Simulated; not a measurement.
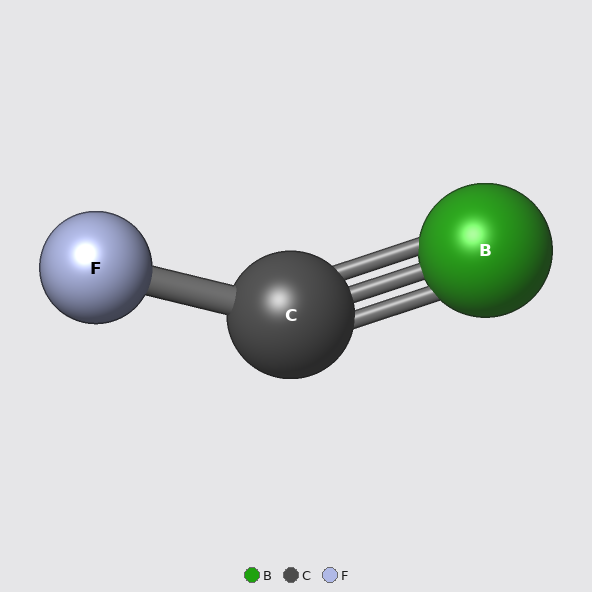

Geometry: atoms displaced at random (about 0.05 Å) from a stationary point of GFN2-xTB. Level of theory: RKS PBE0-D4/def2-TZVPP.

**Estimate the dipole moment.**

1.25 D.

**Estimate the HOMO–LUMO gap.**

2.08 eV.

**What is the HOMO energy (Kohn–Sham orbital)?**

−7.48 eV.

The PBE0-D4/def2-TZVPP run behind this (3 atoms in its input) took 0.6 s (wall time) on 4 threads (processor not recorded). The program was a development build.
